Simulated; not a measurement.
# NaFeAs (slab): what the fields show

Input file:

```
crystal:
  lattice:
    - [3.8413387525, 0.0, 0.0]
    - [0.0, 3.8413387525, 0.0]
    - [0.0, 0.0, 37.06]
  atoms:
    - { symbol: Na, position: [0.0, 0.5, 0.2520656396] }
    - { symbol: As, position: [0.5, 0.0, 0.2821476688] }
    - { symbol: Fe, position: [0.0, 0.0, 0.317538311] }
    - { symbol: Fe, position: [0.5, 0.5, 0.317538311] }
    - { symbol: As, position: [0.0, 0.5, 0.3529399331] }
    - { symbol: Na, position: [0.5, 0.0, 0.3820159837] }
    - { symbol: Na, position: [0.0, 0.5, 0.4356139658] }
    - { symbol: As, position: [0.5, 0.0, 0.4646760364] }
    - { symbol: Fe, position: [0.0, 0.0, 0.5000000362] }
    - { symbol: Fe, position: [0.5, 0.5, 0.5000000362] }
    - { symbol: As, position: [0.0, 0.5, 0.5353240361] }
    - { symbol: Na, position: [0.5, 0.0, 0.5643860934] }
    - { symbol: Na, position: [0.0, 0.5, 0.6179840456] }
    - { symbol: As, position: [0.5, 0.0, 0.6470600467] }
    - { symbol: Fe, position: [0.0, 0.0, 0.6824616457] }
    - { symbol: Fe, position: [0.5, 0.5, 0.6824616457] }
    - { symbol: As, position: [0.0, 0.5, 0.7178522689] }
    - { symbol: Na, position: [0.5, 0.0, 0.7479342962] }
scf:
  occupations: { method: gaussian, width: 0.05 }
output:
  write_density: true
  write_potential: true
  elf: true
  volumetric_format: npy
kpoints:
  mp_grid: { grid: [10, 10, 1] }
efield:
  axis: 3
  dipole_correction: true
hamiltonian:
  xc: r2scan
```

Command:

```sh
dft run input.yaml --threads 4 --pin off --max-ram 8192MiB --backend cpu --events-out ev --progress --plain --runs-dir out
```

Computed without spin polarisation.

These are results of DFT r2SCAN, scalar-relativistic, plane waves, PAW, not measurements.

The density is the valence pseudo-density of a PAW calculation; it isn't the true density close to the nuclei.

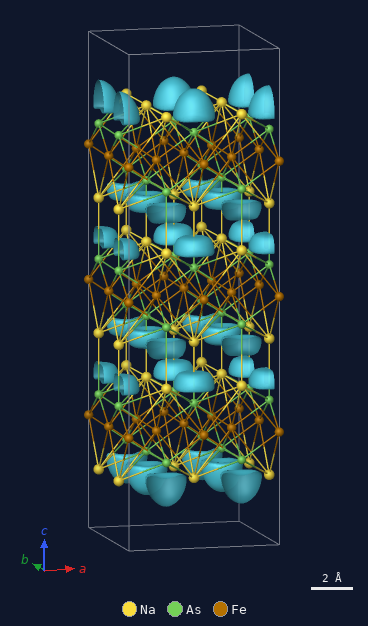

Figure 1. Isosurface of the electron localisation function at 0.7 (cyan), seen slightly off an axis. Core shells and regions of very low density are left out. Sticks mark near contacts.

Describe the localisation domains.

The surface consists of four lobes of the valence shell of As pointing towards Na and two lobes on As, pointing away from the bonds (lone pairs), counted in one cell of 18 atoms. Counts are for one cell; the picture repeats the cell along the surface. Profiles from the grid: Fe–As (2.32 Å): the ELF is about 0.45 at the midpoint. Na–As (2.92 Å): the ELF peaks at about 0.65 in the valence shell of As, 1.1 Å from its nucleus, and is about 0.45 at the midpoint.

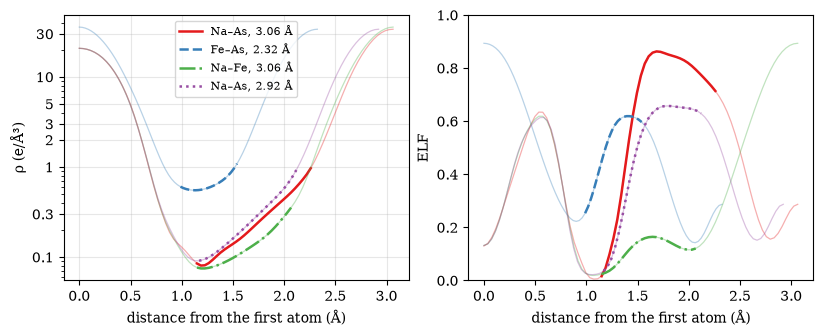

Figure 2. Valence electron density and electron localisation function along straight lines between neighbouring atoms. Thin, pale parts lie inside the atomic spheres.

What can be read from the curves?

Na–As (3.06 Å): the density is about 0.15 e/Å³ at the midpoint, with its minimum of 0.08 e/Å³ about 1.2 Å from Na; the ELF peaks at about 0.85 in the valence shell of As, 1.4 Å from its nucleus, and is about 0.75 at the midpoint.
Fe–As (2.32 Å): ρ is about 0.55 e/Å³ halfway; the ELF is about 0.45 at the midpoint.
Na–Fe (3.06 Å): ρ is about 0.1 e/Å³ halfway, with its minimum of 0.07 e/Å³ about 1.2 Å from Na; the ELF is about 0.15 at the midpoint; no shared electron pair shows on this line.
Na–As (2.92 Å): the density is about 0.15 e/Å³ at the midpoint; the ELF peaks at about 0.65 in the valence shell of As, 1.1 Å from its nucleus, and is about 0.45 at the midpoint.

Does the calculation make it a metal, or give it a gap?

It is metallic or semimetallic at this level of theory: no gap opens.

Cost: the r2SCAN single point behind this (18 atoms in its input) took 2.2 min (wall time) on 4 threads of Arm Neoverse V2, with a peak memory of 4.2 GiB. The host was shared, and the program was a development build.
